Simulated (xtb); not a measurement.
# Frequency calculation, with input and output: Si₂H₄Br

System: Si₂H₄Br, multiplicity 2, SMILES [SiH3][SiH]Br.
Method: GFN-FF (xtb 6.7.1).

The geometry was optimised with GFN-FF.

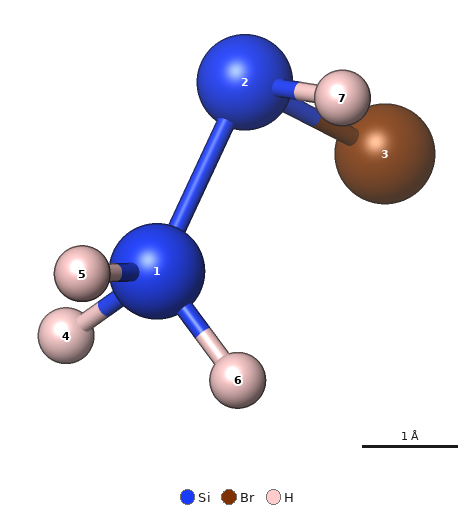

*The input geometry (ball-and-stick view, seen at a tilt; atoms are numbered from 1 in the order of the input).*

**Key numbers**

- outcome: converged
- total energy: −0.560053 hartree
- dispersion energy: −0.003747 hartree
- zero-point energy: 0.029915 hartree
- dipole moment: 1.80 D
- wavenumbers, lowest and highest: 21 and 2179 cm⁻¹
- hardware: 1 thread of Intel Xeon (Granite Rapids), 16 GiB of memory available, shared host
- peak memory: 0.068 GiB

**Remarks**

Settings chosen away from the usual ones: method = gfn-ff; task = frequencies; x = {"hess_step": 0.01}; geo = {"prev": 1}; partner = base.

**Input (mol.xyz)**
```
7

Si    -0.62057800     0.36151500    -0.40698500
Si     1.43573000    -0.71949500    -0.33881300
Br     1.17098300    -2.02602600     1.42825600
H     -1.75979200    -0.38019200    -0.92041000
H     -0.79534200     1.56365800    -1.20727300
H     -1.24228200     0.83659500     0.81937400
H      1.87238100     0.29594400     0.58005200
```

**File xtb.inp**
```
$hess
   step=0.01
$end
```

Command:
```bash
xtb mol.xyz --hess -I xtb.inp --molden --pop -c 0 --uhf 1 --gfnff --parallel 1 | tee mol.out
```

**The program's output**
```
* xtb version 6.7.1
   ID    Z sym.   atoms
    1   14 Si     1, 2
    2   35 Br     3
    3    1 H      4-7

           -------------------------------------------------
          |                Calculation Setup                |
           -------------------------------------------------

          program call               : xtb mol.xyz --hess -I xtb.inp --molden --pop -c 0 --uhf 1 --gfnff --parallel 1
          coordinate file            : mol.xyz
          omp threads                :                     1

          ==================== Thresholds ====================
          CN  :   150.00000
          rep :   500.00000
          disp:  2500.00000
          HB1 :   250.00000
          HB2 :   450.00000

          Pauling EN used:
          Z : 1  EN :  2.20
          Z :14  EN :  1.90
          Z :35  EN :  2.96
          electric field strengths (au): 0.000

           -------------------------------------------------
          |           Force Field Initialization            |
           -------------------------------------------------

          distances ...
          ----------------------------------------
          generating topology and atomic info file ...
          pair mat ...
          computing topology distances matrix with Floyd-Warshall algo ...
          making topology EEQ charges ...
          #fragments for EEQ constrain: 1
          ----------------------------------------
          generating topology and atomic info file ...
          pair mat ...
          computing topology distances matrix with Floyd-Warshall algo ...
          making topology EEQ charges ...
          #fragments for EEQ constrain: 1
          rings ...
          # BATM   12
          # H in HB   4

  atom   neighbors  erfCN metchar sp-hybrid imet pi  qest     coordinates
    1  Si      4    3.45   0.04         3    0    0   0.027   -1.172722    0.683164   -0.769090
    2  Si      3    2.74   0.05         3    0    0   0.065    2.713136   -1.359648   -0.640264
    3  Br      1    0.99   0.00         0    0    0  -0.133    2.212837   -3.828634    2.699013
    4  H       1    0.96   0.01         0    0    0   0.010   -3.325525   -0.718459   -1.739323
    5  H       1    0.96   0.01         0    0    0   0.010   -1.502979    2.954885   -2.281415
    6  H       1    0.96   0.01         0    0    0   0.010   -2.347573    1.580935    1.548392
    7  H       1    0.97   0.01         0    0    0   0.010    3.538287    0.559253    1.096139

          #atoms :   7
          #bonds :   6
          #angl  :   9
          #tors  :   6
          #nmol  :   1
          #optfrag :   1
           -------------------------------------------------
          |                   G F N - F F                   |
          |          A general generic force-field          |
          |                  Version 1.0.3                  |
           -------------------------------------------------
          Number of HB bonds (bound hydrogen)     30
          Number of HB bonds (unbound hydrogen)   18
          Number of XB bonds                      0

 E+G (total)                   0 d,  0 h,  0 min,  0.000 sec
 distance/D3 list               ...        0 min,  0.000 sec (  1.081%)
 non bonded repulsion           ...        0 min,  0.000 sec ( 12.031%)
 dCN                            ...        0 min,  0.000 sec (  3.101%)
 EEQ energy and q               ...        0 min,  0.000 sec (  9.933%)
 D3                             ...        0 min,  0.000 sec ( 12.298%)
 EEQ gradient                   ...        0 min,  0.000 sec (  5.077%)
 bonds                          ...        0 min,  0.000 sec ( 15.362%)
 bend and torsion               ...        0 min,  0.000 sec ( 10.686%)
 bonded ATM                     ...        0 min,  0.000 sec (  3.692%)
 HB/XB (incl list setup)        ...        0 min,  0.000 sec ( 20.276%)

         :::::::::::::::::::::::::::::::::::::::::::::::::::::
Molecule has no symmetry elements
It seems to be the C1 point group
         ::                     SUMMARY                     ::
         :::::::::::::::::::::::::::::::::::::::::::::::::::::
         :: total energy              -0.560052727305 Eh    ::
         :: gradient norm              0.000085569404 Eh/a0 ::
         ::.................................................::
         :: bond energy               -0.589966071706 Eh    ::
         :: angle energy               0.009713511308 Eh    ::
         :: torsion energy             0.000009714799 Eh    ::
         :: repulsion energy           0.028424592986 Eh    ::
         :: electrostat energy        -0.004460869950 Eh    ::
         :: dispersion energy         -0.003747118044 Eh    ::
         :: HB energy                 -0.000000054014 Eh    ::
         :: XB energy                  0.000000000000 Eh    ::
         :: bonded atm energy         -0.000026432684 Eh    ::
         :: external energy            0.000000000000 Eh    ::
         :: add. restraining           0.000000000000 Eh    ::
         :: total charge              -0.000000000000 e     ::
         :::::::::::::::::::::::::::::::::::::::::::::::::::::

           -------------------------------------------------
          |                Numerical Hessian                |
           -------------------------------------------------
step length          :   0.01000
SCC accuracy         :   0.30000
Hessian scale factor :   1.00000
frozen atoms in %    :   0.00000    0
RMS gradient         :   0.00009
estimated CPU  time      0.00 min

writing file <hessian>.

 projected vibrational frequencies (cm⁻¹)
eigval :       -0.00    -0.00    -0.00    -0.00     0.00     0.00
eigval :       20.93    71.09   161.71   170.03   350.74   386.88
eigval :      415.46   475.40   663.91   690.58   695.67  2152.65
eigval :     2153.38  2161.33  2178.93
           -------------------------------------------------
          |                Property Printout                |
           -------------------------------------------------

molecular dipole:
                 x           y           z       tot (Debye)
 q only:       -0.183       0.511      -0.452       1.794
           -------------------------------------------------
          |               Frequency Printout                |
           -------------------------------------------------
 projected vibrational frequencies (cm⁻¹)
eigval :       -0.00    -0.00    -0.00    -0.00     0.00     0.00
eigval :       20.93    71.09   161.71   170.03   350.74   386.88
eigval :      415.46   475.40   663.91   690.58   695.67  2152.65
eigval :     2153.38  2161.33  2178.93
 reduced masses (amu)
   1: 26.45   2: 70.10   3: 67.99   4: 57.91   5: 30.16   6: 30.07   7:  2.96   8: 38.17
   9:  4.94  10:  5.34  11:  8.40  12: 21.48  13: 27.37  14: 12.79  15:  5.59  16:  1.29
  17:  1.32  18:  2.16  19:  2.14  20:  1.75  21:  1.95
 IR intensities (km·mol⁻¹)
   1:  0.26   2:  0.08   3:  0.06   4:  0.06   5:  0.20   6:  0.26   7:  0.01   8:  0.21
   9:  0.07  10:  0.06  11:  0.12  12:  0.04  13:  0.16  14:  0.34  15:  0.01  16:  0.02
  17:  0.05  18:  0.55  19:  0.63  20:  1.35  21:  1.26
 Raman intensities (Ä⁴*amu⁻¹)
   1:  0.00   2:  0.00   3:  0.00   4:  0.00   5:  0.00   6:  0.00   7:  0.00   8:  0.00
   9:  0.00  10:  0.00  11:  0.00  12:  0.00  13:  0.00  14:  0.00  15:  0.00  16:  0.00
  17:  0.00  18:  0.00  19:  0.00  20:  0.00  21:  0.00
 output can be read by thermo (or use thermo option).
 writing <g98.out> molden fake output.
 recommended (thermochemical) frequency scaling factor: 1.0
           -------------------------------------------------
          |             Thermodynamic Functions             |
           -------------------------------------------------

c1  symmetry found (for desy threshold:  0.10E+00) used in thermo

          ...................................................
          :                      SETUP                      :
          :.................................................:
          :  # frequencies                          15      :
          :  # imaginary freq.                       0      :
          :  linear?                             false      :
          :  only rotor calc.                    false      :
          :  symmetry                               c1      :
          :  rotational number                       1      :
          :  scaling factor                  1.0300000      :
          :  rotor cutoff                   50.0000000 cm⁻¹ :
          :  imag. cutoff                  -20.0000000 cm⁻¹ :
          :.................................................:

    mode    ω/cm⁻¹     T·S(HO)/kcal·mol⁻¹    T·S(FR)/kcal·mol⁻¹   T·S(vib)
   ------------------------------------------------------------------------
       1     21.56    -1.93348 (  3.34%)    -1.30474 ( 96.66%)    -1.32575
       2     73.22    -1.21192 ( 82.14%)    -0.94325 ( 17.86%)    -1.16394
       3    166.56    -0.73759 ( 99.19%)    -0.69994 (  0.81%)    -0.73729
       4    175.13    -0.70949 ( 99.34%)    -0.68508 (  0.66%)    -0.70933
   ------------------------------------------------------------------------

   temp. (K)  partition function   enthalpy   heat capacity  entropy
                                   cal/mol     cal/K/mol   cal/K/mol   J/K/mol
 298.15  VIB   215.                 2766.328     14.757     17.746
         ROT  0.181E+06              888.752      2.981     27.034
         INT  0.387E+08             3655.080     17.738     44.781
         TR   0.160E+28             1481.254      4.968     40.705
         TOT                        5136.3342    22.7061    85.4855   357.6712

       T/K    H(0)-H(T)+PV         H(T)/Eh          T*S/Eh         G(T)/Eh
   ------------------------------------------------------------------------
    298.15    0.818527E-02    0.381003E-01    0.406169E-01   -0.251664E-02
   ------------------------------------------------------------------------

         :::::::::::::::::::::::::::::::::::::::::::::::::::::
         ::                  THERMODYNAMIC                  ::
         :::::::::::::::::::::::::::::::::::::::::::::::::::::
         :: total free energy          -0.562569367589 Eh   ::
         ::.................................................::
         :: total energy               -0.560052727305 Eh   ::
         :: zero point energy           0.029914989437 Eh   ::
         :: G(RRHO) w/o ZPVE           -0.032431629721 Eh   ::
         :: G(RRHO) contrib.           -0.002516640284 Eh   ::
         :::::::::::::::::::::::::::::::::::::::::::::::::::::

           -------------------------------------------------
          | TOTAL ENERGY               -0.560052727305 Eh   |
          | TOTAL ENTHALPY             -0.521952468249 Eh   |
          | TOTAL FREE ENERGY          -0.562569367589 Eh   |
          | GRADIENT NORM               0.000085569404 Eh/α |
           -------------------------------------------------
########################################################################
[WARNING] Runtime exception occurred
-1- gfnff_setup: Could not read topology file.
########################################################################

------------------------------------------------------------------------
------------------------------------------------------------------------
 total:
 *  cpu-time:     0 d,  0 h,  0 min,  0.004 sec
 * ratio c/w:     1.000 speedup
 SCF:
 *  cpu-time:     0 d,  0 h,  0 min,  0.000 sec
 * ratio c/w:     1.000 speedup
 analytical hessian:
 *  cpu-time:     0 d,  0 h,  0 min,  0.001 sec
 * ratio c/w:     1.000 speedup
```

**File vibspectrum**
```
$vibrational spectrum
#  mode     symmetry     wave number   IR intensity    selection rules
#                         cm**(-1)      (km*mol⁻¹)        IR
     1                      -0.00         0.00000          -
     2                      -0.00         0.00000          -
     3                      -0.00         0.00000          -
     4                      -0.00         0.00000          -
     5                       0.00         0.00000          -
     6                       0.00         0.00000          -
     7        a             20.93         0.00871         NO
     8        a             71.09         0.20991         YES
     9        a            161.71         0.07058         YES
    10        a            170.03         0.06224         YES
    11        a            350.74         0.11788         YES
    12        a            386.88         0.04203         YES
    13        a            415.46         0.16084         YES
    14        a            475.40         0.33659         YES
    15        a            663.91         0.00599         NO
    16        a            690.58         0.01680         YES
    17        a            695.67         0.05125         YES
    18        a           2152.65         0.55413         YES
    19        a           2153.38         0.63010         YES
    20        a           2161.33         1.34922         YES
    21        a           2178.93         1.26494         YES
$end
```

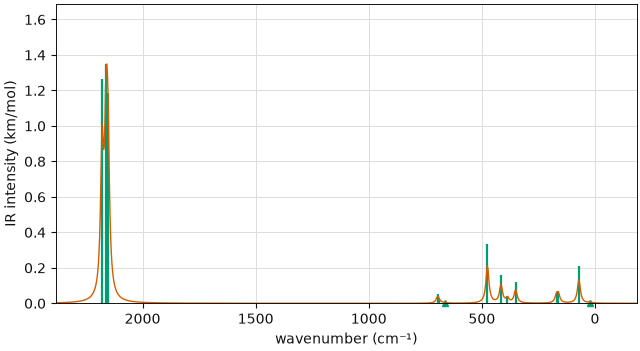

*Harmonic infrared spectrum, unscaled: sticks (degenerate modes added up, dark ones marked on the axis) with a Lorentzian envelope of 16 cm⁻¹ full width, scaled to the tallest stick.*

15 modes from 21 to 2179 cm⁻¹, none imaginary. The strongest line is at 2161 cm⁻¹ (1.3 km/mol). All modes, in cm⁻¹ (km/mol): 21 (0.0), 71 (0.2), 162 (0.1), 170 (0.1), 351 (0.1), 387 (0.0), 415 (0.2), 475 (0.3), 664 (0.0), 691 (0.0), 696 (0.1), 2153 (0.6), 2153 (0.6), 2161 (1.3), 2179 (1.3).
